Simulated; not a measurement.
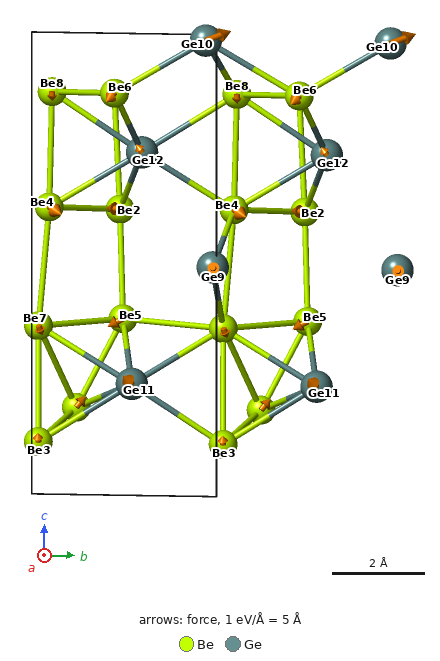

Starting geometry of crystalline Be₂Ge (a generated structure, set up in P1) (coarse preliminary run) with the computed forces as orange arrows. A ball-and-stick model of the cell of the calculation, repeated 1 × 2 × 1 with one cell outlined, seen along the a axis.

These are results of DFT PBE, scalar-relativistic, plane waves, PAW, not measurements. Set-up: plane-wave cutoff 420 eV; k-point mesh 4 × 4 × 2; occupations gaussian; smearing width 0.1 eV; no spin polarisation; cell and atoms relaxed; force threshold 0.04 eV/Å; at most 70 steps.

**Is this structure relaxed? If not, where do the atoms go?**

It isn't relaxed: the largest force vector, on a Ge atom, is 0.13 eV/Å. The final displacements have little in common with the starting forces (cosine between the two patterns 0.13). A Be atom moves most relative to the cell: 0.67 Å roughly along [−1 −3 1]. By element the largest moves are Be 0.67 Å, Ge 0.21 Å. The volume changes by −1.5 %, with a 3.838 → 3.933 Å (+2.5 %), b 4.020 → 4.021 Å (0.0 %), c 10.048 → 9.652 Å (−3.9 %), α 90.9° → 90.4°, β 90.6° → 90.4°, γ 90.1° → 90.3°. Among the contacts that change: Be–Ge 3.298 → 2.628 Å, Be–Ge 3.423 → 2.761 Å, Be–Ge 2.361 → 2.972 Å, Be–Be 3.015 → 2.471 Å. Among the angles between lasting bonds that change: Be–Be–Ge 168.8° → 135.5°, Be–Be–Ge 176.9° → 143.7°, Be–Be–Ge 94.8° → 74.2°. The space group stays P1 (No. 1). Over 10 accepted moves (12 points after the start) the energy falls by 4.2 meV per atom. Largest force component: 0.11 eV/Å at the start, 0.014 eV/Å at the end. The pressure goes from −0.25 to 0.03 GPa. The line search rejected the trial step at point 7 of the run, counted from 0. At 1 point the geometry stayed and the basis and grid were re-selected for the new cell (energy shift of less than 0.05 meV per atom at most each time).

Limits of the set-up: the k-point mesh may be coarse for a cell with partly filled bands.

Timing: the PBE cell relaxation behind this (12 atoms in its input) took 3.4 min of wall time on one thread of Arm Neoverse V1, with a peak memory of 0.41 GiB. Launch command: `dft run input.yaml --threads 1 --pin off --max-ram 2048MiB --backend cpu --events-out ev --progress --plain --runs-dir out`. The host was shared with other jobs. The program was a development build.
